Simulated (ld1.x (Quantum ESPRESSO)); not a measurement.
# An ultrasoft potential for nitrogen, from input to tests

Aim: build the potential from the settings below, then test how well it stands in for the atom: other configurations, scattering, ghost states and the plane-wave cutoff that it needs.

The numbers are computed with ld1.x (Quantum ESPRESSO) 7.5 (PBE, scalar-relativistic, spin-unpolarised reference atom).

### Step 1. The design

Typed settings, in words:

| Quantity | Value |
| --- | --- |
| element | nitrogen (N, Z = 7) |
| type | ultrasoft |
| frozen core | [He] |
| valence charge | 5 |
| reference configuration | 2s2 2p3 |
| partial waves | 2s (bound): rcut 0.70, rcutus 0.85 bohr; 2s channel at 0.55 Ry: rcut 0.70, rcutus 0.85 bohr; 2p (bound): rcut 2.25, rcutus 2.85 bohr; 2p channel at 1.95 Ry: rcut 2.25, rcutus 2.85 bohr; 3d channel at 0.45 Ry: rcut 1.95, rcutus 2.45 bohr; 3d channel at 2.7 Ry: rcut 1.95, rcutus 2.45 bohr |
| local potential | all-electron potential smoothed inside 0.85 bohr (lloc = -1) |
| core correction | Bessel-smoothed model core inside 0.65 bohr |
| augmentation charge | built from norm-conserving waves at rcut, not smoothed further |

### Step 2. Generation

Input file N.in:

```
 &input
   title='N', zed=7., rel=1, dft='PBE', iswitch=3,
   config='[He] 2s2 2p3 3d-2',
   nld=3, rlderiv=3.10, eminld=-3.0, emaxld=5.0, deld=0.02
 /
 &inputp
   pseudotype=3, tm=.true., lloc=-1, rcloc=0.85,
   nlcc=.true., new_core_ps=.true., rcore=0.65,
   file_pseudopw='N.UPF', file_wfcaegen='ae.wfc', file_wfcncgen='nc.wfc', file_beta='beta', file_chi='chi', file_wfcusgen='us.wfc'
 /
6
2S  1  0   2.00   0.00  0.70  0.85  0.0
2S  1  0   0.00   0.55  0.70  0.85  0.0
2P  2  1   3.00   0.00  2.25  2.85  0.0
2P  2  1   0.00   1.95  2.25  2.85  0.0
3D  3  2  -2.00   0.45  1.95  2.45  0.0
3D  3  2  -2.00   2.70  1.95  2.45  0.0
 &test
   configts(1)='2s2 2p3'
 /
```

On the command line:

```
$ ld1.x < N.in > N.out
```

What the program wrote to N.out (without the banner and most projector matrices):

```text
     Program LD1 v.7.5
     --------------------------- All-electron run ----------------------------

     N
     scalar relativistic calculation

     atomic number is  7.00
     dft =PBE   lsd =0 sic =0 latt =0  beta=0.20 tr2=1.0E-14
     Exchange-correlation= PBE
                           (   1   4   3   4   0   0   0)
     mesh =1085 r(mesh) =  99.89202 a.u. xmin = -7.00 dx = 0.01250
     1 Ry =  13.60569312 eV, c = 137.03599908

     n l     nl                  e(Ry)          e(Ha)          e(eV)
     1 0     1S 1( 2.00)       -28.2764       -14.1382      -384.7204
     2 0     2S 1( 2.00)        -1.3658        -0.6829       -18.5828
     2 1     2P 1( 3.00)        -0.5211        -0.2606        -7.0900

     final scf error:  5.8E-15 reached in  23 iterations

     Etot =    -108.906480 Ry,     -54.453240 Ha,   -1481.748142 eV

     Ekin =     108.686336 Ry,      54.343168 Ha,    1478.752934 eV
     Encl =    -256.222520 Ry,    -128.111260 Ha,   -3486.084983 eV
     Eh   =      51.762930 Ry,      25.881465 Ha,     704.270546 eV
     Exc  =     -13.133226 Ry,      -6.566613 Ha,    -178.686639 eV

     normalization and overlap integrals

     s(1S/1S) =  1.000000  <r> =   0.2297  <r2> =    0.0714  r(max) =   0.1483
     s(2S/2S) =  1.000000  <r> =   1.3197  <r2> =    2.1153  r(max) =   1.0167
     s(2P/2P) =  1.000000  <r> =   1.4841  <r2> =    2.9193  r(max) =   0.9793

     ------------------------ End of All-electron run ------------------------

     --------------------- Generating US pseudopotential ---------------------

      Generating local potential from pseudized AE potential:
      Matching radius rcloc =   0.8500

      Local pseudo, rcloc= 0.843 Estimated cut-off energy=    33.54 Ry

      Computing core charge for nlcc:

       r > 0.66 : true rho core
      Core charge pseudized with two Bessel functions
      Integrated core pseudo-charge :   0.46

      Wfc   2S  rcut= 0.708  Using Troullier-Martins method
      Wfc-us  2S rcutus= 0.843  Estimated cut-off energy=    59.86 Ry

      Wfc   2S  rcut= 0.708  Using Troullier-Martins method
      Wfc-us  2S rcutus= 0.843  Estimated cut-off energy=    62.64 Ry

      Wfc   2P  rcut= 2.235  Using Troullier-Martins method
      Wfc-us  2P rcutus= 2.869  Estimated cut-off energy=    10.00 Ry

      Wfc   2P  rcut= 2.235  Using Troullier-Martins method
      Wfc-us  2P rcutus= 2.869  Estimated cut-off energy=    10.39 Ry

      Wfc   3D  rcut= 1.972  Using Troullier-Martins method
      Wfc-us  3D rcutus= 2.470  Estimated cut-off energy=    16.99 Ry

      Wfc   3D  rcut= 1.972  Using Troullier-Martins method
      Wfc-us  3D rcutus= 2.470  Estimated cut-off energy=    21.87 Ry

     ------------------- End of pseudopotential generation -------------------

     [... the all-electron block is printed once more ...]


     Computing logarithmic derivative in   3.11229

       Warning: n=2, l=1 expected 0 nodes, found 1
       Setting wfc to zero for this iteration
       (This warning will only be printed once per wavefunction)

     Computing logarithmic derivative in   3.11229
     Computing the partial wave expansion
     R is outside the sphere for l=    0 j= 0.00
     R is outside the sphere for l=    0 j= 0.00
     R is outside the sphere for l=    1 j= 0.00
     R is outside the sphere for l=    1 j= 0.00
     R is outside the sphere for l=    2 j= 0.00
     R is outside the sphere for l=    2 j= 0.00

     ---------------------- Testing the pseudopotential ----------------------

     N
     scalar relativistic calculation

     atomic number is  7.00   valence charge is  5.00
     dft =PBE   lsd =0 sic =0 latt =0  beta=0.20 tr2=1.0E-14
     mesh =1085 r(mesh) =  99.89202 xmin = -7.00 dx = 0.01250

     n l     nl             e AE (Ry)        e PS (Ry)    De AE-PS (Ry)
     1 0     2S   1( 2.00)       -1.36581       -1.49360        0.12778  !
     2 1     2P   1( 3.00)       -0.52111       -0.63820        0.11709  !

     eps = 9.5E-15  iter = 11

     Etot =    -108.906480 Ry,     -54.453240 Ha,   -1481.748142 eV
     Etotps =   -20.572103 Ry,     -10.286052 Ha,    -279.897723 eV

     Ekin =       4.341469 Ry,       2.170734 Ha,      59.068691 eV
     Encl =     -43.883937 Ry,     -21.941969 Ha,    -597.071381 eV
     Ehrt =      16.215636 Ry,       8.107818 Ha,     220.624965 eV
     Ecxc =      -5.307998 Ry,      -2.653999 Ha,     -72.218989 eV
     (Ecc =      -0.718073 Ry,      -0.359036 Ha,      -9.769879 eV)
     Epseu=       8.062727 Ry,       4.031364 Ha,     109.698992 eV

     ---------------------- End of pseudopotential test ----------------------
```

Wall time 1 s (1 thread of Neoverse-V1, shared host). (Generation and the later configuration tests together.)

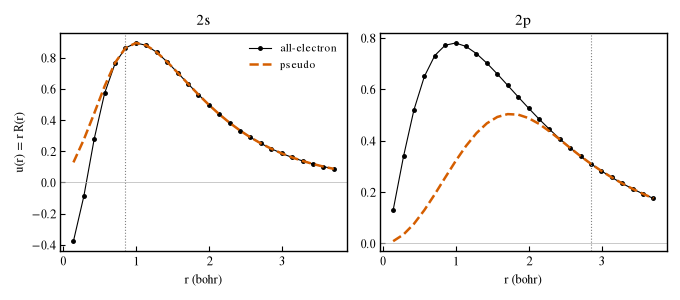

All-electron and pseudo partial waves (2s, 2p), with the matching radii dotted. The curves join 26 sampled radii.

### Step 3. Testing the new file in other configurations

Input file N.test.in:

```
 &input
   title='N', zed=7., rel=1, dft='PBE', iswitch=2,
   config='[He] 2s2 2p3 3d-2'
 /
 &test
   file_pseudo='N.UPF', nconf=8,
   configts(1)='2s2 2p3',
   configts(2)='2s2 2p2',
   configts(3)='2s2 2p1',
   configts(4)='2s2 2p0',
   configts(5)='2s1 2p0',
   configts(6)='2s2 2p3.3',
   configts(7)='2s2 2p2.5',
   configts(8)='2s1 2p3'
 /
```

On the command line:

```
$ ld1.x < N.test.in > N.test.out
```

N.test.out, the pseudopotential blocks, each with the warnings that came before it:

```text
     Warning: n=2, l=1 expected 0 nodes, found 1
     ---------------------- Testing the pseudopotential ----------------------

     N
     scalar relativistic calculation

     atomic number is  7.00   valence charge is  5.00
     dft =PBE   lsd =0 sic =0 latt =0  beta=0.20 tr2=1.0E-14
     mesh =1085 r(mesh) =  99.89202 xmin = -7.00 dx = 0.01250

     n l     nl             e AE (Ry)        e PS (Ry)    De AE-PS (Ry)
     1 0     2S   1( 2.00)       -1.36581       -1.49360        0.12778  !
     2 1     2P   1( 3.00)       -0.52111       -0.63820        0.11709  !

     eps = 9.5E-15  iter = 11

     Etot =    -108.906480 Ry,     -54.453240 Ha,   -1481.748142 eV
     Etotps =   -20.572103 Ry,     -10.286052 Ha,    -279.897723 eV

     Ekin =       4.341469 Ry,       2.170734 Ha,      59.068691 eV
     Encl =     -43.883937 Ry,     -21.941969 Ha,    -597.071381 eV
     Ehrt =      16.215636 Ry,       8.107818 Ha,     220.624965 eV
     Ecxc =      -5.307998 Ry,      -2.653999 Ha,     -72.218989 eV
     (Ecc =      -0.718073 Ry,      -0.359036 Ha,      -9.769879 eV)
     Epseu=       8.062727 Ry,       4.031364 Ha,     109.698992 eV

     ---------------------- End of pseudopotential test ----------------------

     ---------------------- Testing the pseudopotential ----------------------

     N
     [...]
     n l     nl             e AE (Ry)        e PS (Ry)    De AE-PS (Ry)
     1 0     2S   1( 2.00)       -2.38592       -2.59845        0.21252  !
     2 1     2P   1( 2.00)       -1.52057       -1.68985        0.16928  !

     eps = 8.3E-16  iter =  7

     Etot =    -107.907526 Ry,     -53.953763 Ha,   -1468.156687 eV
     Etotps =   -19.421635 Ry,      -9.710817 Ha,    -264.244801 eV
     dEtot_ae =       0.998954 Ry
     dEtot_ps =       1.150469 Ry,   Delta E=      -0.151515 Ry

     [...]
     ---------------------- End of pseudopotential test ----------------------

     ---------------------- Testing the pseudopotential ----------------------

     N
     [...]
     n l     nl             e AE (Ry)        e PS (Ry)    De AE-PS (Ry)
     1 0     2S   1( 2.00)       -3.61318       -3.82289        0.20972  !
     2 1     2P   1( 1.00)       -2.75706       -2.84618        0.08913  !

     eps = 7.5E-15  iter =  7

     Etot =    -105.786813 Ry,     -52.893407 Ha,   -1439.302915 eV
     Etotps =   -17.158575 Ry,      -8.579288 Ha,    -233.454307 eV
     dEtot_ae =       3.119667 Ry
     dEtot_ps =       3.413528 Ry,   Delta E=      -0.293862 Ry

     [...]
     ---------------------- End of pseudopotential test ----------------------

     ---------------------- Testing the pseudopotential ----------------------

     N
     [...]
     n l     nl             e AE (Ry)        e PS (Ry)    De AE-PS (Ry)
     1 0     2S   1( 2.00)       -5.00709       -5.09819        0.09110  !
     2 1     2P   1( 0.00)       -4.19522       -4.03427       -0.16095  !

     eps = 3.4E-16  iter =  7

     Etot =    -102.326325 Ry,     -51.163163 Ha,   -1392.220578 eV
     Etotps =   -13.718781 Ry,      -6.859390 Ha,    -186.653524 eV
     dEtot_ae =       6.580155 Ry
     dEtot_ps =       6.853322 Ry,   Delta E=      -0.273168 Ry

     [...]
     ---------------------- End of pseudopotential test ----------------------

     ---------------------- Testing the pseudopotential ----------------------

     N
     [...]
     n l     nl             e AE (Ry)        e PS (Ry)    De AE-PS (Ry)
     1 0     2S   1( 1.00)       -6.43650       -6.51115        0.07466  !
     2 1     2P   1( 0.00)       -5.70130       -5.31866       -0.38264  !

     eps = 4.6E-15  iter =  7

     Etot =     -96.606746 Ry,     -48.303373 Ha,   -1314.401743 eV
     Etotps =    -7.915149 Ry,      -3.957575 Ha,    -107.691089 eV
     dEtot_ae =      12.299733 Ry
     dEtot_ps =      12.656954 Ry,   Delta E=      -0.357221 Ry

     [...]
     ---------------------- End of pseudopotential test ----------------------

     ---------------------- Testing the pseudopotential ----------------------

     N
     [...]
     n l     nl             e AE (Ry)        e PS (Ry)    De AE-PS (Ry)
     1 0     2S   1( 2.00)       -1.11160       -1.20674        0.09514  !
     2 1     2P   1( 3.30)       -0.27726       -0.36542        0.08816  !

     eps = 7.9E-15  iter = 12

     Etot =    -109.025475 Ry,     -54.512738 Ha,   -1483.367158 eV
     Etotps =   -20.721928 Ry,     -10.360964 Ha,    -281.936200 eV
     dEtot_ae =      -0.118996 Ry
     dEtot_ps =      -0.149825 Ry,   Delta E=       0.030830 Ry

     [...]
     ---------------------- End of pseudopotential test ----------------------

     ---------------------- Testing the pseudopotential ----------------------

     N
     [...]
     n l     nl             e AE (Ry)        e PS (Ry)    De AE-PS (Ry)
     1 0     2S   1( 2.00)       -1.84634       -2.02430        0.17796  !
     2 1     2P   1( 2.50)       -0.98810       -1.14377        0.15567  !

     eps = 9.0E-15  iter = 11

     Etot =    -108.532115 Ry,     -54.266058 Ha,   -1476.654655 eV
     Etotps =   -20.128754 Ry,     -10.064377 Ha,    -273.865647 eV
     dEtot_ae =       0.374364 Ry
     dEtot_ps =       0.443349 Ry,   Delta E=      -0.068985 Ry

     [...]
     ---------------------- End of pseudopotential test ----------------------

     ---------------------- Testing the pseudopotential ----------------------

     N
     [...]
     n l     nl             e AE (Ry)        e PS (Ry)    De AE-PS (Ry)
     1 0     2S   1( 1.00)       -2.39419       -2.66927        0.27508  !
     2 1     2P   1( 3.00)       -1.52782       -1.75143        0.22361  !

     eps = 8.3E-16  iter =  7

     Etot =    -107.041641 Ry,     -53.520820 Ha,   -1456.375713 eV
     Etotps =   -18.508496 Ry,      -9.254248 Ha,    -251.820915 eV
     dEtot_ae =       1.864839 Ry
     dEtot_ps =       2.063607 Ry,   Delta E=      -0.198768 Ry

     [...]
     ---------------------- End of pseudopotential test ----------------------
```

The tests as a table, with energies relative to 2s2 2p3.

```csv
valence configuration,charge,ΔE all-electron (eV),error AE − PS (meV)
2s2 2p2,+1,13.591,-2061
2s2 2p1,+2,42.445,-3998
2s2 2p0,+3,89.528,-3717
2s1 2p0,+4,167.346,-4860
2s2 2p3.3,-0.3,-1.619,+419
2s2 2p2.5,+0.5,5.093,-939
2s1 2p3,+1,25.372,-2704
```

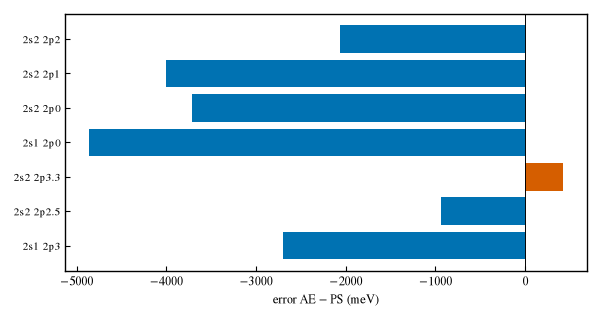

Error of the potential in each test configuration.

### Step 4. Does it scatter like the atom?

Taken from the files of the generation run. The phase is arctan(r·u′/u) with u = r·R, unwrapped, with energies in Ry. A pole is an energy at which the radial function vanishes at the test radius. The pseudo phase is shifted by a multiple of π to meet the all-electron one at the reference energy. Levels narrower than the energy grid can be missing from the poles. The last column is the largest difference on the grid between −1 and +1 Ry.

```tsv
channel	radius (bohr)	reference (Ry)	poles AE	poles PS	window around the reference with phases within 0.05 rad (Ry)	largest difference near zero (rad)
s	3.11	-1.37	-1.30, 2.50	-1.44, 2.40	not even at the reference energy	0.242
p	3.11	-0.52	-0.40, 2.76	-0.52	not even at the reference energy	1.355
d	3.11	0.45	2.26	2.17, 3.36	below 0.4	0.191
```

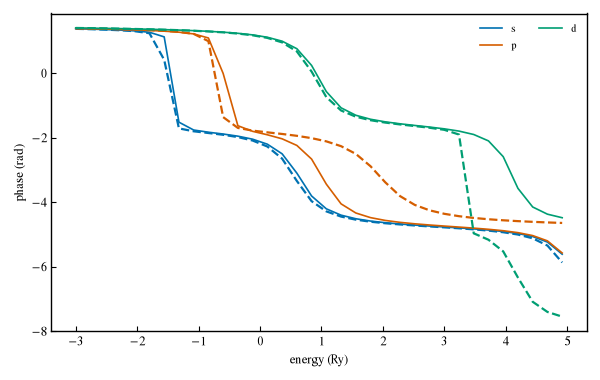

All-electron (solid) and pseudo (dashed) phases against energy.

### Step 5. Cutoff and ghost test in a Bessel basis

A separate test, outside the generator: the pseudo-atom's Hamiltonian at the reference potential is diagonalised in spherical Bessel functions j_l(qr) that vanish at 20 bohr, with q² up to the cutoff.

Even at 400 Ry an occupied level stays 658 mRy from its reference, so no cutoffs are read; the levels have long settled, so the basis size isn't the cause: the level found isn't the valence state, or the test fails for this file. The basis also finds a p level at -3.45 Ry, below the valence levels, which may be a ghost. The ghost test is not conclusive.

### Step 6. Outcome

| quantity | value |
| --- | --- |
| cutoffs | not determined |
| bound ghosts | not determined |
| largest miss of a reference level | 1739 meV (2s) |
| largest test error (AE − PS) | -4860 meV, for 2s1 2p0 |
| largest phase difference near zero energy, channels read | 1.355 rad |
| lowest eigenvalue of the overlap (Bessel basis) | 0.295 (s) |

What this shows: Already in the reference configuration the 2s level is off by 1739 meV. By total energies transferability is poor: the largest error is 4860 meV on 167.3 eV, for 2s1 2p0. That test lies far up in energy; among those under 40 eV, nearer to bonding, the largest error is 2704 meV. Even at 400 Ry an occupied level stays 658 mRy from its reference, so no cutoffs are read; the levels have long settled, so the basis size isn't the cause: the level found isn't the valence state, or the test fails for this file. The basis also finds a p level at -3.45 Ry, below the valence levels, which may be a ghost. Ghosts could not be judged. Of the channels read, p scatters worst near zero energy, by up to 1.35 rad. All of this concerns the isolated atom, not yet a solid.
